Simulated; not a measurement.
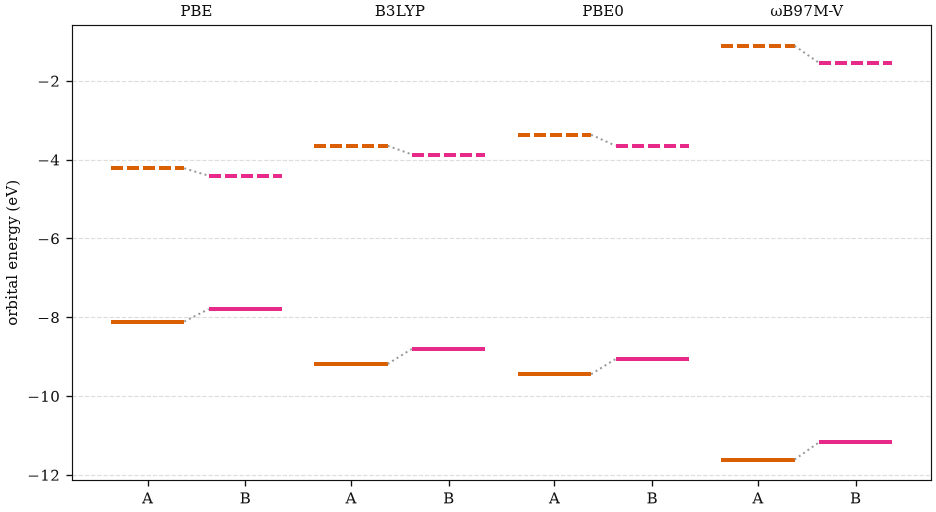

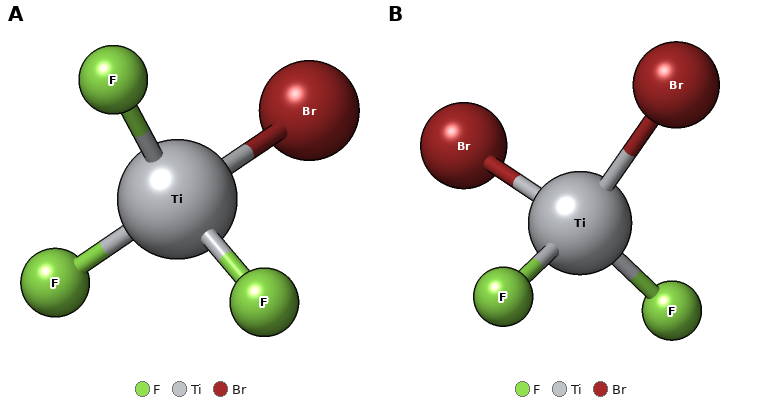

One change: A, TiBrF₃ (SMILES [F][Ti]([F])([F])[Br]), becomes B, TiBr₂F₂ (SMILES [F][Ti]([F])([Br])[Br]). F on Ti is replaced by Br. HOMO (solid) and LUMO (dashed) computed in def2-TZVPP at PBE0-D4/def2-TZVP geometries, both minima by their frequencies, gas phase.

> What does the change do to HOMO and LUMO?

PBE: the HOMO rises by 0.32 eV, the LUMO falls by 0.19 eV, and the separation goes from 3.89 to 3.38 eV. B3LYP: the HOMO rises by 0.39 eV, the LUMO falls by 0.22 eV, and the separation goes from 5.54 to 4.93 eV. PBE0: the HOMO rises by 0.38 eV, the LUMO falls by 0.28 eV, and the separation goes from 6.08 to 5.42 eV. ωB97M-V: the HOMO rises by 0.44 eV, the LUMO falls by 0.43 eV, and the separation goes from 10.50 to 9.63 eV.

> Do the functionals agree on the effect?

They agree on the direction for both levels; the HOMO shift lies between 0.32 and 0.44 eV and the LUMO shift between −0.43 and −0.19 eV, while the separations themselves differ by up to 6.6 eV between functionals.
